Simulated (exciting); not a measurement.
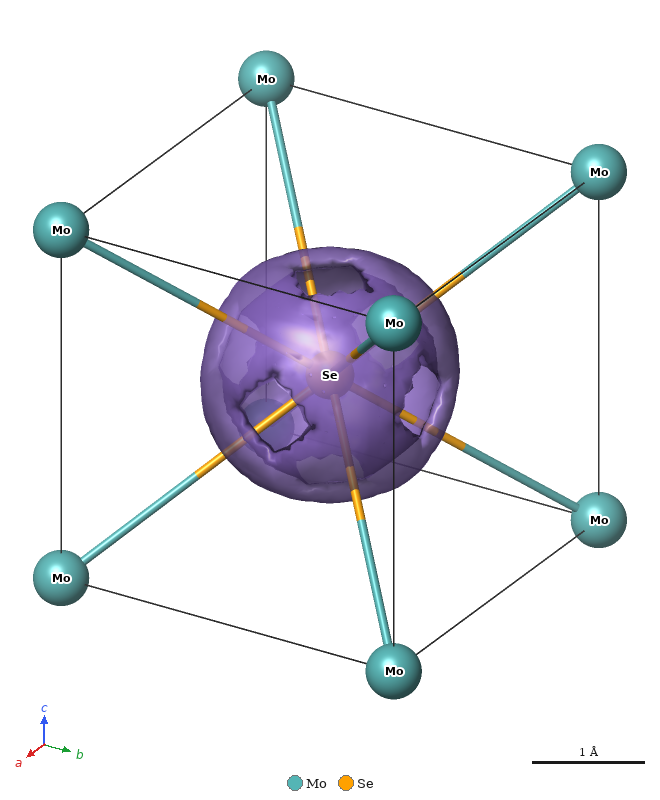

The picture shows: MoSe. Isosurface of the ELF at 0.65 (purple), seen at an oblique angle. Core shells and regions of very low density are left out. Sticks mark near contacts.

Space group Pm-3m; a cell that goes back to a database of computed crystals (as listed there, or changed since), not necessarily the ambient phase; a generated structure, not necessarily the stable one.

These are results of Kohn-Sham DFT of a periodic cell, LDA, all-electron LAPW+lo, shipped species files in exciting sodium, not measurements.

The calculation treats all electrons.

What do the ELF domains correspond to?

Answer. The ELF exceeds this value in one region wrapped around Se (its valence shell), counted in one cell of 2 atoms. Regions shared between cells count once.

Values along some short contacts:
Mo–Se (3.03 Å): the ELF peaks at about 0.70 in the valence shell of Se, 1.1 Å from its nucleus, and drops to about 0.15 between the two atoms.

Timing: the LDA single point behind this (2 atoms in its input) needed 54 s on one thread of Intel Xeon Platinum 8488C (Sapphire Rapids). Command: `OMP_NUM_THREADS=1 exciting_smp`. The host was shared with other jobs, which can slow a run.
